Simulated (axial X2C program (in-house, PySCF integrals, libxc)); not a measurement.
# BhAl: relativistic diatomic calculation

BhAl, single determinant with Ω = 3. Computed at this level: PBE0, two-component X2C with atomic mean-field Coulomb and Gaunt terms, Bh dyall-cv3z, Al dyall-v3z (cores contracted) (axial X2C program (in-house, PySCF integrals, libxc)).

## Input
```
{"zs": [107, 13], "q": 0, "bas": ["dyall-cv3z", "dyall-v3z"], "levels": ["PBE0", "HF", "r2SCAN"], "cc": true, "r0": 2.67, "thr": -1.0, "nmax": 90, "npts": 10, "nst": 2, "ntry": 6}
```

The line is the task of a batch: nuclear charges, charge, bases, the levels to run, a first guess of the distance and further settings. This report covers PBE0 with spin-orbit coupling. The log is that of the reference distance 2.528 Å, started from orbitals converged before.

Launched within a batch (the task file carries these settings):
```bash
python <driver script> task.json out
```

## Output
```
two-component X2C + atomic mean field  PBE0
basis functions 270  fitting functions 1249  grid points 5082
iter        total energy     max residual
   1     -41954.040033250     2.01e-05
   2     -41954.040033286     2.83e-05
   3     -41954.040033299     1.10e-05
   4     -41954.040033312     1.32e-05
   5     -41954.040033328     5.82e-06
   6     -41954.040033334     3.24e-06
   7     -41954.040033335     2.81e-06
converged
one-electron -57091.37827949  Coulomb 15573.16408503  exact exchange -165.16729826  xc functional -509.05229039  nuclear repulsion 291.17306186  atomic mean-field constant -52.77931209
```

## The points of the curve

| R (Å) | E (hartree) | dipole (D; origin at the first atom, positive when the second is positive) | highest filled (eV) | lowest empty (eV) |
| --- | --- | --- | --- | --- |
| 2.376 | −41954.036219 | −0.41 | −5.07 | −2.90 |
| 2.452 | −41954.039310 | −0.32 | −4.92 | −2.82 |
| 2.528 | −41954.040033 | −0.22 | −4.79 | −2.75 |
| 2.616 | −41954.038766 | −0.09 | −4.65 | −2.68 |
| 2.705 | −41954.035960 | 0.03 | −4.52 | −2.63 |

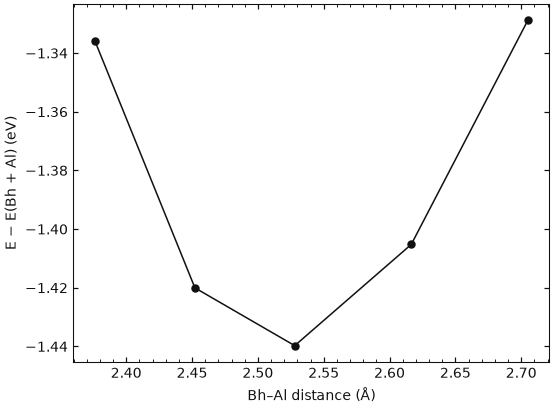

**Figure 1.** Energy at 5 bond lengths, for one set of occupations held fixed; the line joins the points. A polynomial of degree 3 through 5 points gives rₑ = 2.518 Å, ωₑ = 304.3 cm⁻¹ and Bₑ = 0.1084 cm⁻¹. The minimum lies 1.44 eV below Bh + Al, each computed as one determinant at the same level.

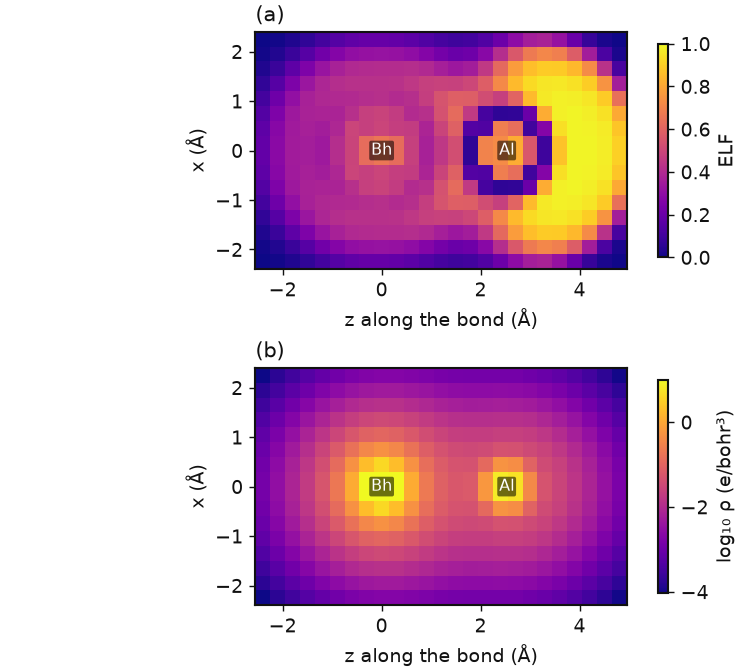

**Figure 2.** (a) electron localisation function; (b) electron density on a logarithmic scale, in a plane that holds the axis, at 2.53 Å, on points 0.3 Å apart (one half computed, the other mirrored); the structure near the nuclei is finer than these points.

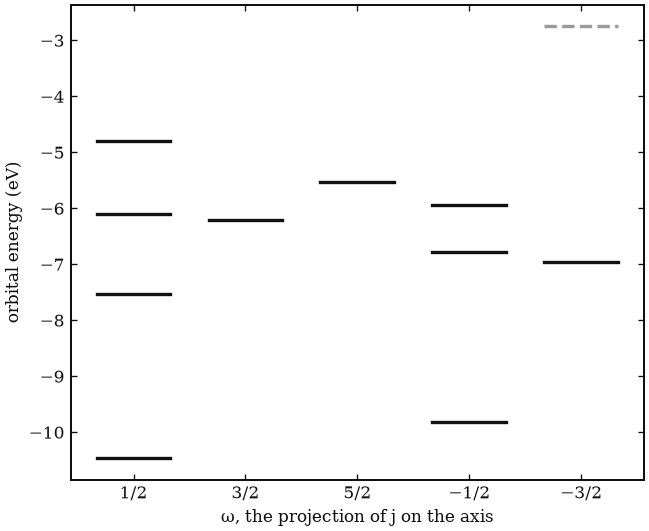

**Figure 3.** Orbital energies near the frontier at 2.53 Å, filled (solid) and empty (dashed). The highest filled spinor (1/2; 59 % Bh d, 30 % Al p) lies at −4.79 eV, the lowest empty one (−3/2; 47 % Bh d, 43 % Al p) at −2.75 eV.

## Summary

| quantity | value |
| --- | --- |
| outcome | converged |
| bond length rₑ | 2.518 Å |
| ωₑ | 304.3 cm⁻¹ |
| energy at the minimum | −41954.04005 hartree |
| depth below the fragments | 1.44 eV |
| hardware | 1 thread of Arm Neoverse V2, 24 GiB of memory available, shared host |
| wall time | 10 s |

## Remarks

To bear in mind: 5 of the 10 points asked for were kept.
